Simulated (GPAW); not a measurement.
# Electron transmission: Bi chain with one Ni atom in line

The transmission of a Bi chain with one Ni atom in line, at zero bias (PBE in GPAW, DZP basis). The grey steps count the channels that the perfect lead has open at each energy, the most that could pass. The atoms stand where they were built, without relaxation. Spin–orbit coupling is left out, which changes the bands of Bi strongly.

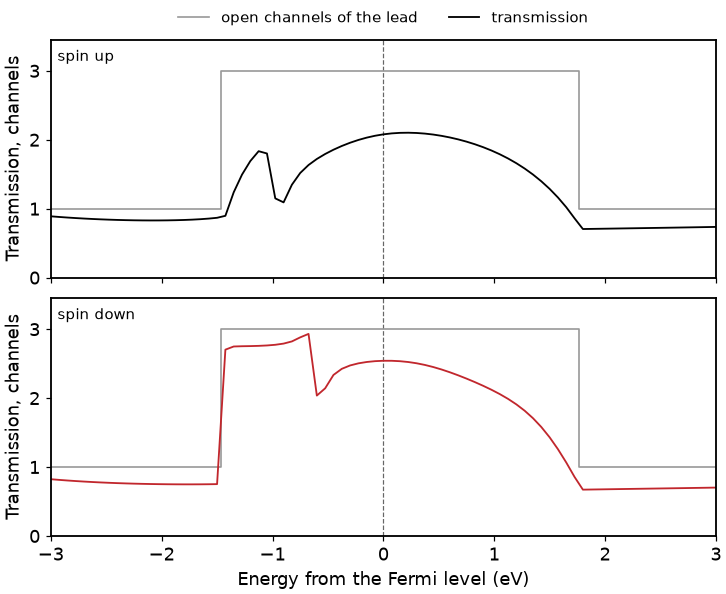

At the Fermi level 2.08 of three spin-up and 2.54 of three spin-down channels get through, together 2.31 G₀ (G₀ = 2e²/h, both spins of one channel). The leads are straight, evenly spaced chains, which a free chain of such atoms needn't be.

Unless a measurement is named, the values are calculated.

Run time: 3.7 min on 1 thread of Arm Neoverse N1, shared host (GPAW, transmission, PBE, LCAO, spin-polarised, NiBi8, 9 atoms, k-mesh 1×1×3, basis dzp, transverse mesh 1×1).
